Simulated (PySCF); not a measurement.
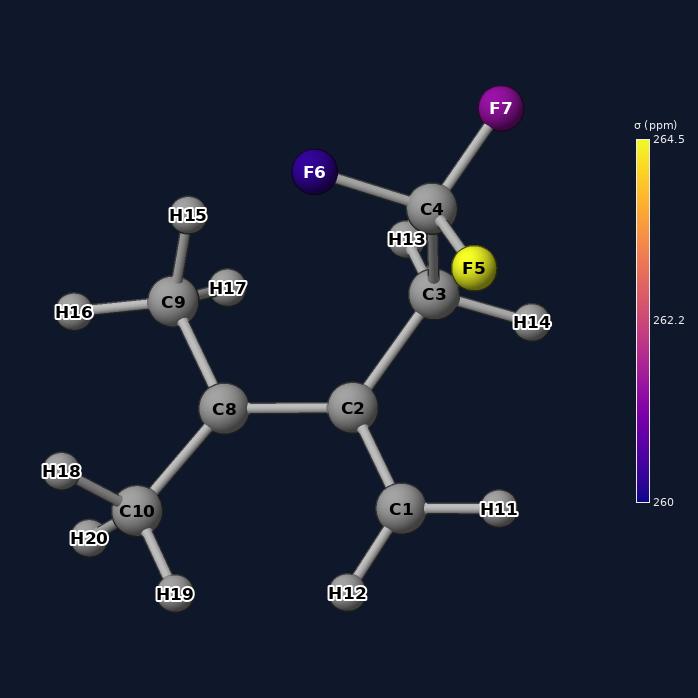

Atoms are coloured by their isotropic NMR shieldings (F only, the others grey). State: charge +1, singlet. Computed geometry: PBE0-D3(BJ)/def2-SVP optimisation. No frequency run is at hand to confirm it as a minimum. Method: GIAO PBE0/pcSseg-1 NMR shielding, non-relativistic, IEF-PCM dimethylsulfoxide (PySCF 2.14.0).

List the isotropic NMR shieldings of the F atoms.

| atom | σ (ppm) |
| --- | --- |
| F5 | 264.5 |
| F6 | 260.3 |
| F7 | 261.4 |

Timing: the PBE0/pcSseg-1 NMR shielding run behind this (20 atoms in its input) took 41 s of wall time on one thread of Arm Neoverse V1, with a peak memory of 1.2 GiB. The host was shared with other jobs.
